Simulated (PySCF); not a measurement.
## Electronic structure of C6H10FPSi in real space

```
atom    x (Å)    y (Å)    z (Å)
   C   0.9603   2.9622  -1.2806
   C   0.5813   1.8373  -1.1232
   C   0.1095   0.4945  -0.9022
   C  -1.4081   0.4421  -0.6648
   C  -1.7468  -0.8934  -0.0094
   C  -0.8516  -1.0702   1.2190
  Si   0.8231  -0.3522   0.6688
   F   1.2695   0.7846   1.7524
   P   2.4714  -1.8246   0.2777
   H   1.2944   3.9448  -1.4304
   H   0.3568  -0.1062  -1.7847
   H  -1.9528   0.5731  -1.6014
   H  -1.6886   1.2578   0.0051
   H  -1.5499  -1.7003  -0.7191
   H  -2.8029  -0.9344   0.2622
   H  -1.2440  -0.4859   2.0512
   H  -0.8247  -2.1103   1.5358
   H   2.7655  -1.9724   1.6221
   H   3.4280  -0.8371   0.1138
```

Geometry: GFN2-xTB.

Method: PBE0/pcSseg-1, SCF density, gas phase, non-relativistic (PySCF 2.14.0).

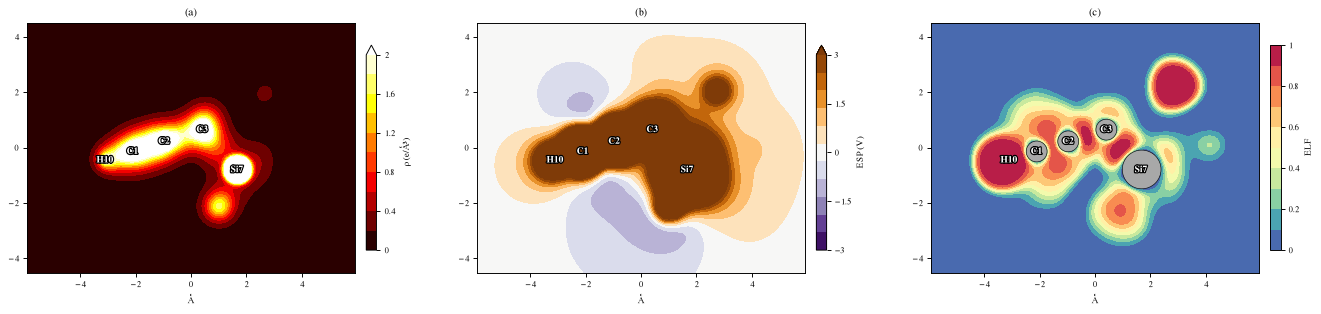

Figure 1. (a) electron density; (b) molecular electrostatic potential; (c) electron localisation function on the plane of atoms C2, C3 and Si7. Grey discs cover the atomic cores in the ELF map.

### Read the bonding off the picture.

The section cuts through C, Si and H sites.
C–C (1.20 Å): ρ is about 2.7 e/Å³ halfway; the ELF peaks at about 0.85 between the atoms: a short, multiple covalent bond.
C–Si (1.92 Å): ρ is about 0.9 e/Å³ halfway; the ELF peaks at about 0.95 between the atoms: a shared electron pair.
C–H (1.05 Å): the density is about 2.1 e/Å³ at the midpoint; the ELF climbs to about 1 towards the hydrogen, as it does in any bond to H: an ordinary covalent bond to hydrogen.
The ELF also peaks beside F8, away from the bonds: lone-pair regions.
In this plane, outside the dense part of the molecule, the potential is most negative (−1.3 V) near F8, which lies off the plane.

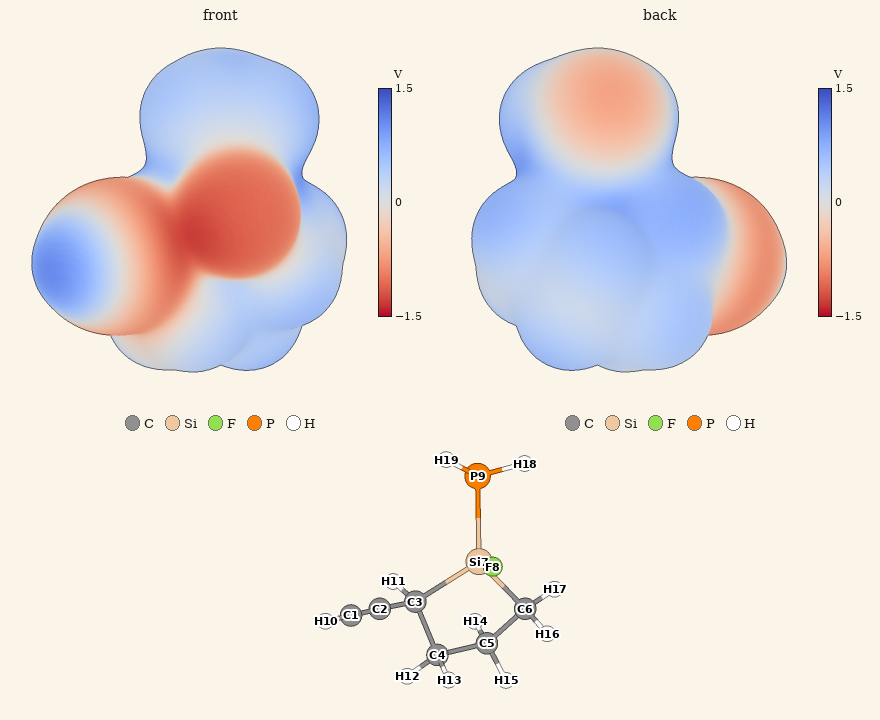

Figure 2. The molecular electrostatic potential painted on the density surface at 0.001 e/bohr³, seen from the front and from behind; the colour scale runs from red (negative) to blue (positive). The bare structure is drawn below in the same view.

### Where is the surface potential most negative and most positive?

The most negative region (about −1.3 V, or −30 kcal/mol for a unit charge) lies over C1, C2 and F8, the most positive (about +1.0 V, or +23 kcal/mol for a unit charge) over H10.

### How polar is the molecule by this calculation?

Its dipole moment is 1.51 D.

Timing: the PBE0/pcSseg-1 NMR shielding run behind this (19 atoms in its input) took 56 s on one thread of Arm Neoverse V2, with a peak memory of 1 GiB. The host was shared with other jobs.
